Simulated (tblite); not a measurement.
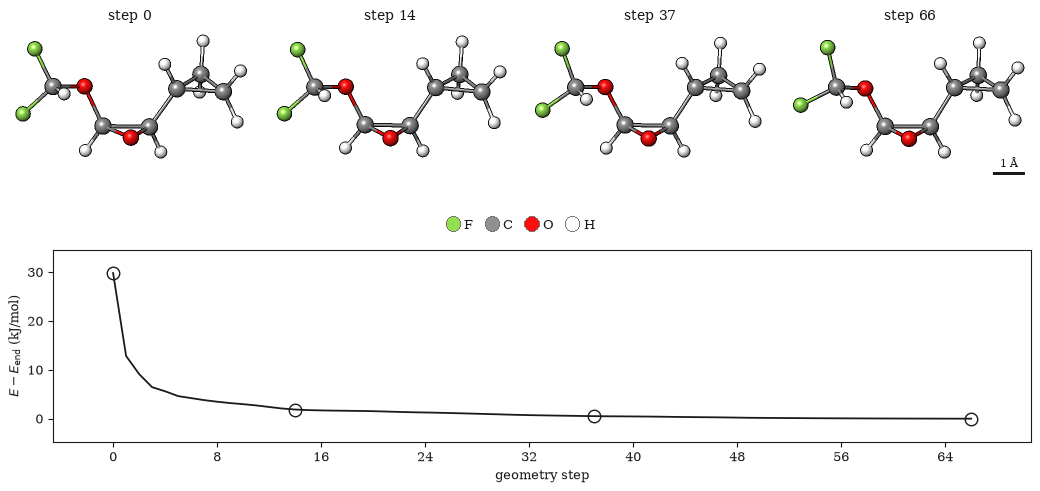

Frames of a relaxation of C6H8F2O2, marked on the history of the run. A ball-and-stick model, seen at a tilt.

Computed with tblite, GFN2-xTB geometry optimisation, gas phase. 

Describe the path.

Answer. After 66 geometry steps the energy has fallen by 29.8 kJ/mol. The atom that moves furthest after the best rigid fit is an F atom (0.45 Å). Largest moves by element: F 0.45 Å, H 0.31 Å, C 0.13 Å, O 0.11 Å. Some distances before and after: C–C 1.521 → 1.467 Å, C–O 1.436 → 1.383 Å, C–O 1.410 → 1.358 Å, C–C 1.522 → 1.489 Å. Among the angles between lasting bonds that change: O–C–H 118.7° → 113.7°, C–C–H 116.8° → 121.7°, O–C–C 114.3° → 118.6°. Among other motions, torsion angles change about C–O by about 20°. From step 0 to 14: an H atom moves most (0.10 Å), energy −27.9 kJ/mol. From step 14 to 37: an F atom moves most (0.20 Å), energy −1.36 kJ/mol. From step 37 to 66: an F atom moves most (0.20 Å), energy −0.52 kJ/mol.

The GFN2-xTB geometry optimisation behind this (18 atoms in its input) took 0.44 s of wall time on one thread of Arm Neoverse V1, with a peak memory of 0.18 GiB. The host was shared, so the time is rough.
